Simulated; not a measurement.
# Au on the C site in C: how the atoms around it move

Au on the C site in C, a crystal with space group Fd3̄m: charge state +1, in a supercell of 128 atoms. The atoms were relaxed with PBEsol.

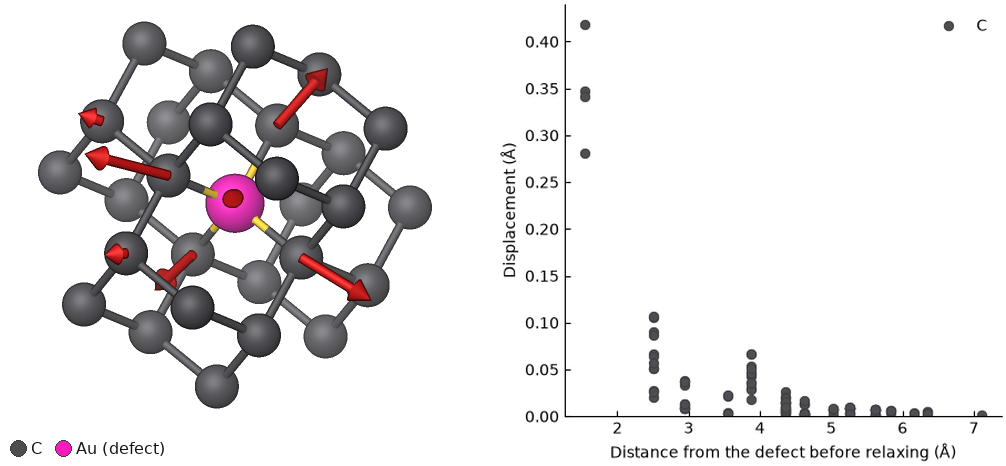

Left: the surroundings of the defect before relaxing, with arrows 4 times as long as the displacements. Right: how far each other atom moves.

The nearest neighbours of the Au atom are four C. Their distance from it grows from 1.54 to 1.88 Å on average. Au itself leaves the site's centre by 0.11 Å. The largest displacement of another atom is 0.42 Å; beyond 5.0 Å, half the shortest distance between a defect and its periodic image, no atom moves by more than 0.01 Å.

Measured cost: 78 s on 4 threads of Intel Xeon Platinum 8488C (Sapphire Rapids), shared host (relaxation of atoms, PBEsol, AuC127, 128 atoms, charge +1, k-mesh 1×1×1, cutoff 420 eV).
